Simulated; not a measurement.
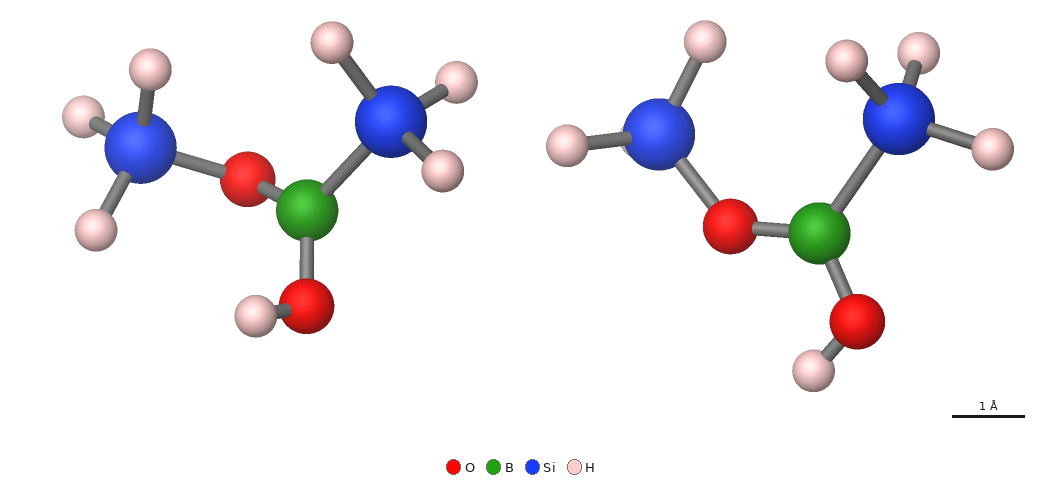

Two geometries of BSi2H7O2 (coarse preliminary run), drawn at one scale. One is the start of a relaxation, the other its converged end. A ball-and-stick model, seen at a tilt.

All numbers below come from RKS PBE-D4/def2-SVP. Set-up: force threshold 0.03 eV/Å; at most 200 steps.

Which one is relaxed?

Answer. The right one is the relaxed one. The start comes from a force field. After 22 accepted moves (24 points after the start) the energy has fallen by 30.9 kcal/mol. The largest force component goes from 2.5 to 0.021 eV/Å. The line search rejected the trial steps at points 12, 14 of the run, counted from 0. The forces were under the threshold at step 15 (counted from 0), but the run went on from there. The largest move after the best rigid fit is that of an H atom, 1.37 Å. By element the largest moves are H 1.37 Å, O 1.28 Å, B 0.54 Å, Si 0.22 Å. Among the contacts that change: B–Si 1.929 → 2.048 Å, H–Si 1.407 → 1.510 Å, B–O 1.459 → 1.378 Å, H–Si 1.431 → 1.500 Å. Among the angles between lasting bonds that change: B–O–Si 110.8° → 133.9°, Si–B–O 120.1° → 124.1°, O–B–O 121.3° → 118.5°. Among other motions, groups turn about B–O by about 95°, B–O by about 85°, O–Si by about 60°.

Cost: the run behind this (12 atoms in its input) needed 33 s of wall time on 4 threads of Arm Neoverse V1. The command was `dft run in.yaml --threads 4 --pin off --events-out ev --progress --plain --max-ram 10444MiB`. The host was shared, so the time is rough. The program was a development build.
